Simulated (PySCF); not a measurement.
## Geometry relaxation of CH₆FGeO (charge +1)

The run: geometry relaxation of CH₆FGeO, charge +1, SMILES [CH3][GeH]([OH2+])[F]. Method and program: PBE0-D3(BJ)/def2-SVPD geometry optimisation, gas phase (PySCF 2.14.0).

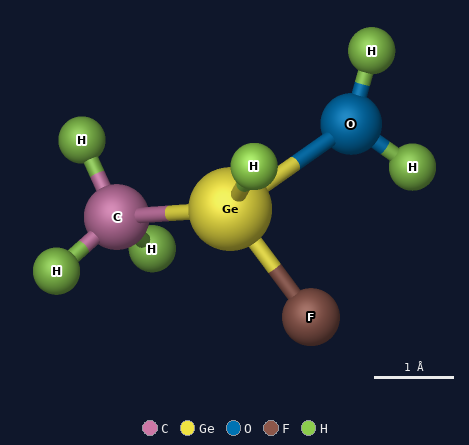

Figure 1. The starting structure (ball-and-stick view, seen at an oblique angle). Sticks mark near contacts.

The input
```
{"job": {"xc": "PBE0", "basis": "def2-SVPD", "d3": "d3bj", "grid": 2, "kind": "geom"}, "charge": 1, "multiplicity": 1}
C      0.880808    -1.324193     0.272051
Ge    -0.651259    -0.305947    -0.436927
O     -0.078732     1.728227    -0.080715
F     -1.812000    -0.073327     0.811087
H      0.610586    -2.380728     0.299572
H      1.766378    -1.187377    -0.344660
H      1.049234    -0.960018     1.288769
H     -1.419038    -0.049406    -1.717945
H      0.286282     2.393144    -0.681086
H     -0.632258     2.159624     0.589854
```

The first line tells a small driver script what to run in PySCF; the rest is the geometry in Å.

Launch command:
```bash
OMP_NUM_THREADS=1 python <driver script> task.json out
```

Output
```
step   0  E = -2292.67225317  max force = 0.017560
step   1  E = -2292.67859150  max force = 0.004103
step   2  E = -2292.67872264  max force = 0.001719
step   3  E = -2292.67882246  max force = 0.000941
step   4  E = -2292.67883091  max force = 0.000519
step   5  E = -2292.67883385  max force = 0.000141
optimisation converged
```

Trajectory as extended XYZ (Å, eV, eV/Å), 6 frames, from step=0 to step=5
```
10
Properties=species:S:1:pos:R:3:forces:R:3 step=0 energy=-62386.78970
C     0.8808   -1.3242    0.2721   -0.9030   0.6349  -0.5281
Ge   -0.6513   -0.3059   -0.4369    0.8707   0.5111   0.8544
O    -0.0787    1.7282   -0.0807   -0.1425  -0.7105  -0.0571
F    -1.8120   -0.0733    0.8111   -0.1038  -0.0687   0.1950
H     0.6106   -2.3807    0.2996   -0.1473  -0.2903  -0.0259
H     1.7664   -1.1874   -0.3447    0.2586   0.0749  -0.2272
H     1.0492   -0.9600    1.2888   -0.0286   0.1293   0.1664
H    -1.4190   -0.0494   -1.7180    0.1885  -0.1919  -0.3105
H     0.2863    2.3931   -0.6811   -0.0094  -0.0613  -0.0239
H    -0.6323    2.1596    0.5898    0.0168  -0.0274  -0.0431
10
Properties=species:S:1:pos:R:3:forces:R:3 step=1 energy=-62386.96217
C     0.8355   -1.2623    0.2336    0.0065  -0.0885   0.0900
Ge   -0.6520   -0.2469   -0.3658   -0.0520   0.2110   0.0442
O    -0.0719    1.6484   -0.0368   -0.0323  -0.0335  -0.0130
F    -1.8425   -0.0271    0.8664    0.0458  -0.0519  -0.0512
H     0.5658   -2.3294    0.2446   -0.0149   0.0140  -0.0173
H     1.7130   -1.1217   -0.4119   -0.0265   0.0312  -0.0377
H     1.0605   -0.9399    1.2608    0.0233  -0.0199  -0.0196
H    -1.3060   -0.1130   -1.7356    0.0496  -0.0590   0.0077
H     0.3209    2.2721   -0.6656   -0.0110  -0.0149   0.0104
H    -0.6232    2.1197    0.6104    0.0116   0.0117  -0.0136
10
Properties=species:S:1:pos:R:3:forces:R:3 step=2 energy=-62386.96574
C     0.8352   -1.2656    0.2379   -0.0011  -0.0189   0.0238
Ge   -0.6468   -0.2392   -0.3624   -0.0049   0.0884   0.0843
O    -0.0785    1.6553   -0.0356   -0.0175  -0.0027  -0.0145
F    -1.8419   -0.0342    0.8647   -0.0041  -0.0202  -0.0176
H     0.5573   -2.3303    0.2405   -0.0136   0.0049  -0.0187
H     1.7066   -1.1227   -0.4156   -0.0049   0.0036  -0.0139
H     1.0698   -0.9524    1.2651    0.0163  -0.0092  -0.0112
H    -1.2906   -0.1210   -1.7361    0.0279  -0.0276  -0.0275
H     0.3159    2.2751   -0.6665    0.0098  -0.0072  -0.0127
H    -0.6268    2.1347    0.6079   -0.0078  -0.0110   0.0081
10
Properties=species:S:1:pos:R:3:forces:R:3 step=3 energy=-62386.96846
C     0.8379   -1.2693    0.2438   -0.0310   0.0484  -0.0085
Ge   -0.6400   -0.2280   -0.3453    0.0212  -0.0421  -0.0060
O    -0.0870    1.6651   -0.0317   -0.0100   0.0113   0.0079
F    -1.8582   -0.0294    0.8571   -0.0076   0.0037   0.0296
H     0.5449   -2.3296    0.2288   -0.0002  -0.0117  -0.0043
H     1.6978   -1.1236   -0.4248    0.0066  -0.0144   0.0052
H     1.0937   -0.9755    1.2707    0.0128  -0.0083   0.0075
H    -1.2567   -0.1361   -1.7329    0.0057   0.0050  -0.0307
H     0.3119    2.2777   -0.6670    0.0072   0.0022  -0.0087
H    -0.6440    2.1486    0.6012   -0.0048   0.0059   0.0081
10
Properties=species:S:1:pos:R:3:forces:R:3 step=4 energy=-62386.96869
C     0.8374   -1.2694    0.2445   -0.0021   0.0267  -0.0099
Ge   -0.6382   -0.2273   -0.3457   -0.0060  -0.0227   0.0006
O    -0.0903    1.6683   -0.0313   -0.0077   0.0144  -0.0006
F    -1.8552   -0.0333    0.8597   -0.0021   0.0051   0.0023
H     0.5419   -2.3293    0.2268   -0.0002  -0.0049  -0.0011
H     1.6983   -1.1263   -0.4234    0.0057  -0.0117   0.0038
H     1.0954   -0.9796    1.2722    0.0009  -0.0039   0.0015
H    -1.2511   -0.1364   -1.7369    0.0096   0.0062   0.0011
H     0.3089    2.2802   -0.6673    0.0025  -0.0036   0.0005
H    -0.6468    2.1530    0.6014   -0.0005  -0.0057   0.0019
10
Properties=species:S:1:pos:R:3:forces:R:3 step=5 energy=-62386.96877
C     0.8380   -1.2692    0.2444    0.0046   0.0046  -0.0020
Ge   -0.6376   -0.2275   -0.3456   -0.0031  -0.0017   0.0042
O    -0.0930    1.6696   -0.0305   -0.0038   0.0072  -0.0035
F    -1.8556   -0.0333    0.8591    0.0027  -0.0016  -0.0057
H     0.5416   -2.3291    0.2253   -0.0004   0.0000   0.0017
H     1.7001   -1.1285   -0.4225   -0.0004  -0.0026  -0.0002
H     1.0967   -0.9819    1.2726   -0.0034  -0.0010   0.0000
H    -1.2463   -0.1352   -1.7384    0.0031   0.0028   0.0016
H     0.3068    2.2814   -0.6663    0.0007  -0.0022   0.0039
H    -0.6505    2.1537    0.6018    0.0001  -0.0055   0.0000
```

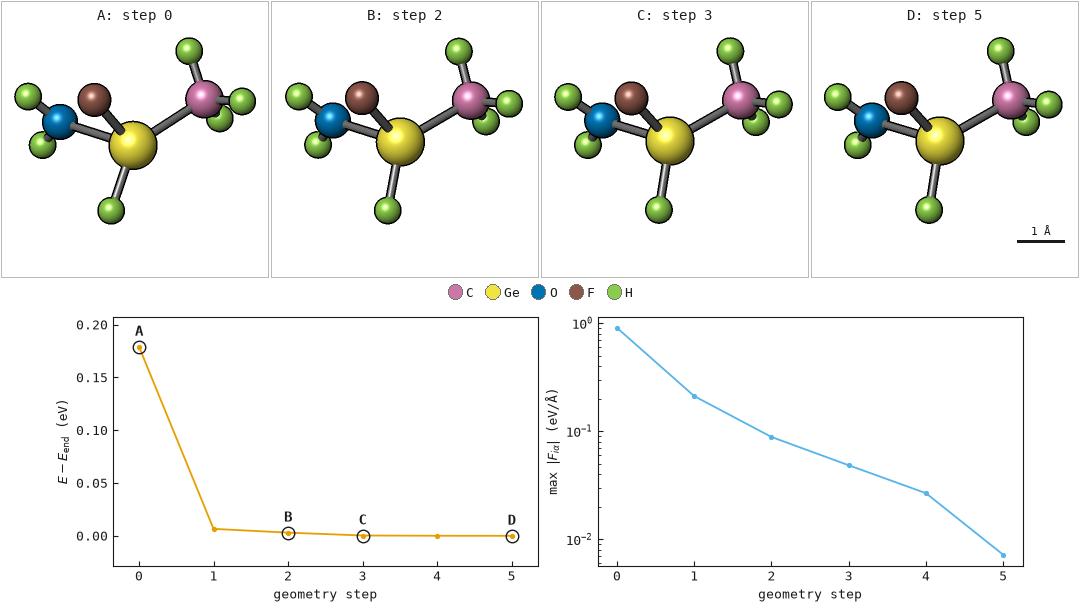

Figure 2. Frames of the relaxation (ball-and-stick view, seen at an oblique angle) above the curves, on which the letters mark them (steps are counted from 0).

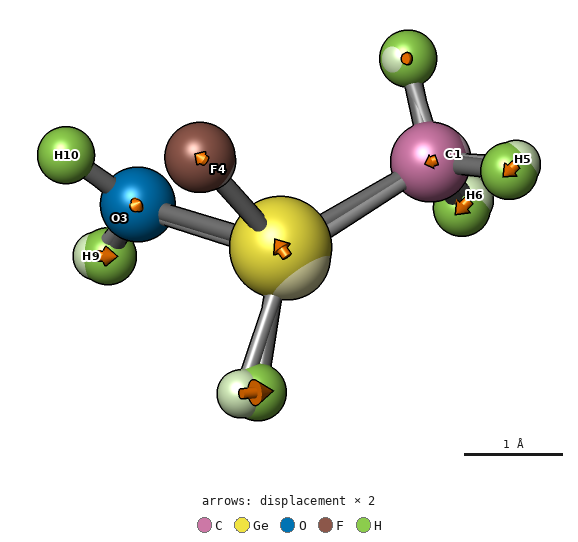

Figure 3. Start (faint) and end (solid) with the displacements as orange arrows, magnified 2 times (ball-and-stick view, seen at an oblique angle). The two geometries are laid on each other by the best rigid fit. After 5 geometry steps the energy has fallen by 0.179 eV. Largest force component: 0.9 eV/Å at the start, 0.0072 eV/Å at the end. The atom that moves furthest after the best rigid fit is H8 (0.20 Å). By element the largest moves are H 0.20 Å, Ge 0.12 Å, F 0.08 Å, C 0.07 Å, O 0.07 Å. Among the contacts that change: Ge2–O3 2.143 → 1.999 Å, C1–Ge2 1.971 → 1.900 Å, C1–H5 1.091 → 1.101 Å, Ge2–H8 1.515 → 1.523 Å. Among the angles that change: C1–Ge2–H8 141.7° → 128.9°, F4–Ge2–H8 104.4° → 110.5°, O3–Ge2–H8 96.6° → 101.3°. (Atoms are counted from 1 in the order of the input.)

Key numbers

```csv
quantity,value
outcome,converged
total energy,−2292.678834 hartree
point group,C1
hardware,"1 CPU thread, shared host"
wall time,99 s
peak memory,0.65 GiB
```

Hardware: one thread of Arm Neoverse N1. The machine was shared with other jobs.
